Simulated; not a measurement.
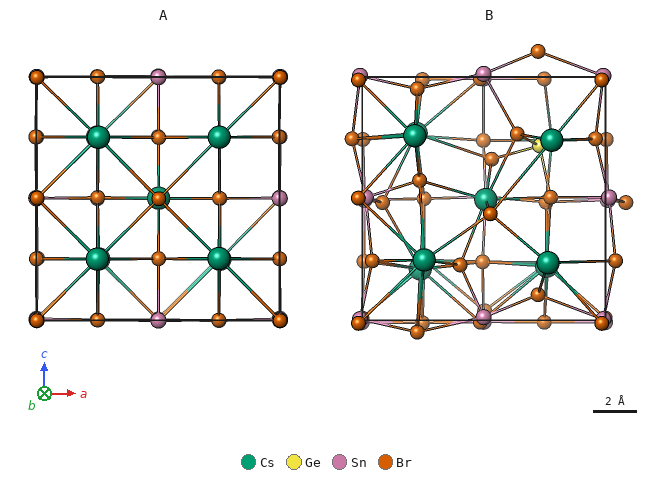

Two geometries of a defect cell of composition Cs₈GeSn₇Br₂₄, drawn at one scale. One is the start of a relaxation, the other its converged end. A ball-and-stick model of the cell of the calculation (origin shifted), seen along the b axis.

These are results of DFT, PBEsol, PAW, plane waves, not measurements. Settings: plane-wave cutoff 420 eV; k-point mesh 1 × 1 × 1; mesh shifted by (0.25, 0.25, 0.25); no spin polarisation; atoms relaxed in a fixed cell; force threshold 0.03 eV/Å; at most 80 steps.

### Which one is relaxed?

Structure B is the relaxed one. After 25 geometry steps the energy has fallen by 6.241 eV per cell of the calculation. Largest force component: 2 eV/Å at the start, 0.028 eV/Å at the end. The atom that moves furthest is a Br atom (1.92 Å roughly along [1 0 3]). By element the largest moves are Br 1.92 Å, Ge 0.90 Å, Cs 0.58 Å, Sn 0.20 Å. The lattice vectors keep their values. Some distances before and after: Br–Cs 3.989 → 6.190 Å, Br–Cs 4.033 → 5.825 Å, Br–Cs 4.047 → 5.735 Å, Br–Cs 4.053 → 5.665 Å. New bonds form: Br–Ge (4.06 → 2.53 Å), Br–Ge (4.07 → 2.51 Å), Br–Ge (4.10 → 2.56 Å). Bonds break: Br–Cs (3.99 → 6.19 Å), Br–Cs (4.03 → 5.35 Å), Br–Cs (4.03 → 5.40 Å), Br–Cs (4.03 → 5.83 Å). Among the angles between lasting bonds that change: Cs–Br–Sn 179.5° → 125.9°, Cs–Br–Sn 179.3° → 134.4°, Cs–Br–Cs 89.2° → 130.6°. The run took 4.4 min on 7 threads of Arm Neoverse-V2, peak memory 2.4 GiB.
